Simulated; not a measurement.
# Layer-resolved density of states of 1T-GeI₂ monolayer

The density of states of 1T-GeI₂ monolayer, projected onto the atoms of each layer (PBE-D3(BJ), 12 × 12 k-points in the plane). Symbols along the top name the layers, the dashed line is the valence edge. The brightest or darkest 1 % of values share one colour.

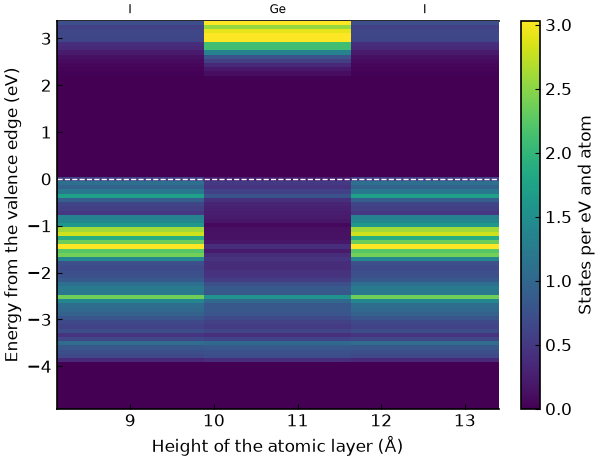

On this mesh of k-points the gap is 2.16 eV, and no layer has states in it. In the top 1 eV of the valence band the I layers at 9.0 and 12.5 Å have the most states per atom (1.04 per eV), in the lowest 1 eV of the conduction band the Ge layer at 10.8 Å (1.37). Only some of the empty bands were computed, so the map stops below the last of them and may lack states near its top. Spin–orbit coupling is left out. Whether such a sheet can be made isn't tested here.

Run time: 22 s on 2 threads of Arm Neoverse V1, shared host (SCF, bands and DOS, PBE-D3(BJ), GeI2, 3 atoms, k-mesh 12×12×1, cutoff 420 eV).
